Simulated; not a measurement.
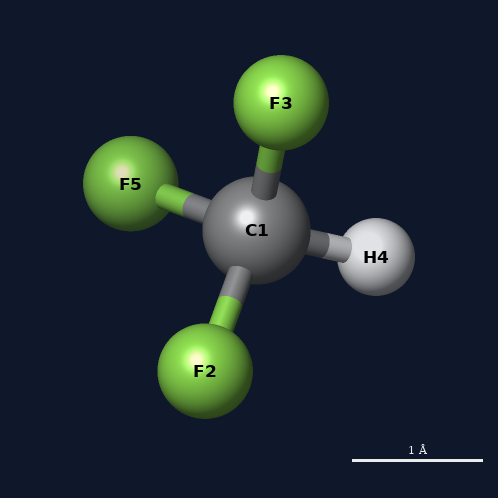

Numbered structure. Computed geometry: PBE0-D4/def2-TZVP optimisation.

Give these bond angles: F2–C1–F3, F2–C1–H4.

```
   angle  degrees
F2–C1–F3    108.5
F2–C1–H4    110.4
```

The PBE0-D4/def2-TZVP run behind this (5 atoms in its input) took 12 s of wall time on 2 threads (processor not recorded). The program was a development build.
